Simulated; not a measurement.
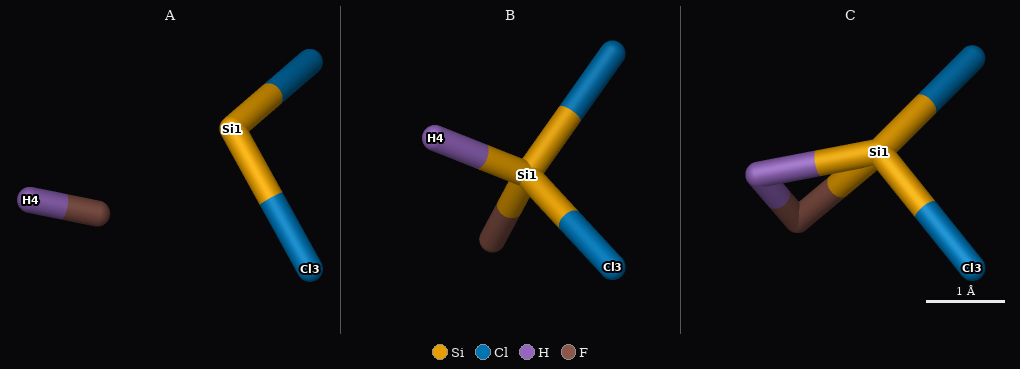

Three geometries of SiHCl2F: a saddle point and the two relaxed ends that it joins, in shuffled order. The picture is a stick view, seen at a tilt. Sticks join atoms that are closer than about 1.2 times the sum of their covalent radii (a little more with hydrogen).

Stationary points at PBE0-D4/def2-TZVP, single-point energies with PBE0-D4, r2SCAN0-D4, wB97X-V (def2-TZVPP where no basis is named). The energies are electronic, without zero-point or thermal terms, and both ends are the relaxed geometries reached downhill from the saddle, with any fragments still in contact.

Q: Identify the saddle point and describe the reaction.

A: Frame C is the saddle point. Counted by bonded pieces, A holds HF + SiCl₂ and B holds SiHCl₂F. From A over the saddle to B, bonds form: H–Si (3.11 → 1.65 → 1.47 Å), F–Si (2.65 → 1.92 → 1.58 Å). A bond breaks: F–H (0.92 → 1.18 → 2.49 Å). The saddle has one imaginary mode, 1308i cm⁻¹. The end A keeps a soft imaginary mode of 43i cm⁻¹, so it isn't quite a minimum. With PBE0-D4 the barrier is 18.6 kcal/mol from A and 83.5 kcal/mol from B, and B lies 65.0 kcal/mol below A.

```
     level  barrier from A (kcal/mol)  barrier from B (kcal/mol)  B less A (kcal/mol)
   PBE0-D4                       18.6                       83.5                −65.0
r2SCAN0-D4                       18.7                       89.2                −70.5
   wB97X-V                       20.1                       88.9                −68.8
```

Limits of the set-up: the start holds two separate molecules, 2.6 Å apart at their closest, whose relative position is a soft coordinate.

Wall times with 5 atoms in the input: PBE0-D4/def2-TZVPP (3 runs), 2.5 to 2.8 s each; r2SCAN0-D4/def2-TZVPP (3 runs), 4.4 to 4.6 s each; wB97X-V/def2-TZVPP (3 runs), 7.5 s each; PBE0-D4/def2-TZVP vibrational analysis (3 runs), 36 to 62 s each. They ran on 2 threads of Arm Neoverse V1. Launch command: `dft run in.yaml --threads 2 --pin off --events-out ev --progress --plain --max-ram 4352MiB`. This isn't a like-for-like benchmark. The hosts were shared with other jobs. The program was a development build.
